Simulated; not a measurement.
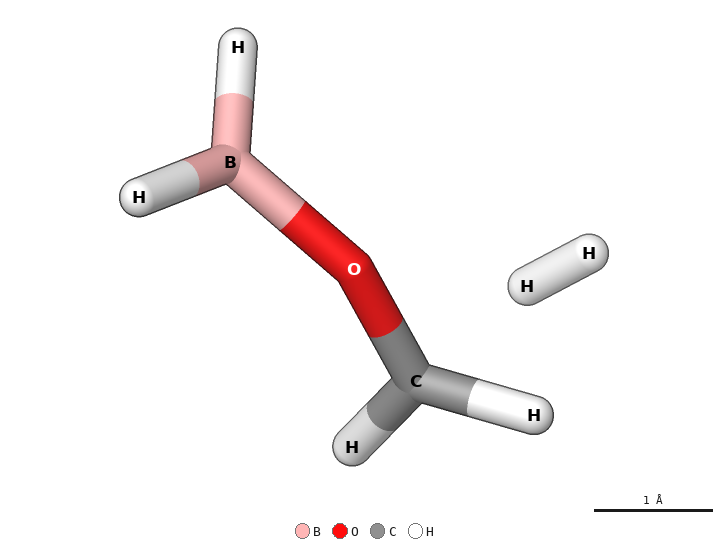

The picture shows a molecular structure as a stick model. Every bond is drawn as one stick, whatever its order.

The species has charge +1 and is a spin singlet. Computed geometry: PBE0-D4/def2-TZVP optimisation. No frequency run is at hand to confirm it as a minimum.

### Which formula does it have?

CH₆BO⁺, 9 atoms: 1 carbon, 6 hydrogen, 1 boron and 1 oxygen. Judged by distances it falls into 2 fragments: CH4BO, H2.

### Count the bonded pairs by element.

2 B–H, 2 C–H, 1 B–O, 1 C–O, 1 H–H. Sticks follow a distance rule.

Run time: the PBE0-D4/def2-TZVP run behind this (9 atoms in its input) took 34 s of wall time on 2 threads of Arm Neoverse V2. The host was shared with other jobs. The program was a development build.
